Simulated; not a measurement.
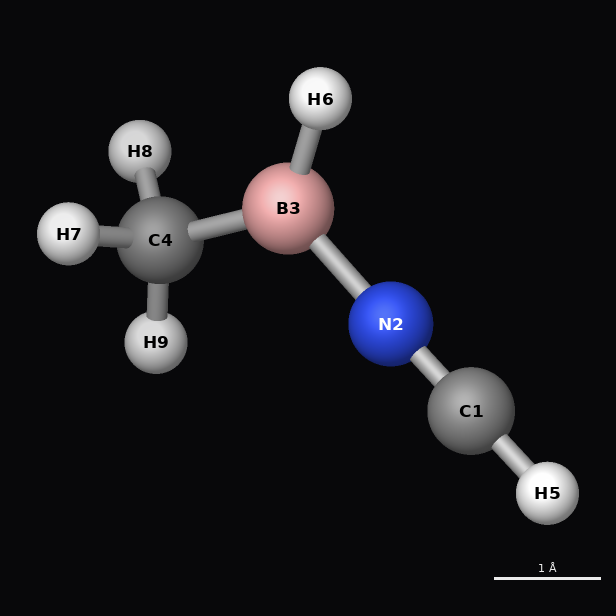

Numbered structure. Charge +1, singlet. The computed structure is the end point of a PBE-D4/def2-SVP optimisation. No frequency run is at hand to confirm it as a minimum.

Estimate the angles N2–C1–H5, C1–N2–B3, N2–B3–C4, N2–B3–H6, C4–B3–H6, B3–C4–H7, B3–C4–H8, B3–C4–H9.

| angle | degrees |
| --- | --- |
| N2–C1–H5 | 179.8 |
| C1–N2–B3 | 178.9 |
| N2–B3–C4 | 120.1 |
| N2–B3–H6 | 111.6 |
| C4–B3–H6 | 128.3 |
| B3–C4–H7 | 104.5 |
| B3–C4–H8 | 110.1 |
| B3–C4–H9 | 118.0 |

Timing: a run of the calculation behind this (9 atoms in its input) took 35 s of wall time on 2 threads of Intel Xeon Platinum 8175M. The host was shared with other jobs. The program was a development build.
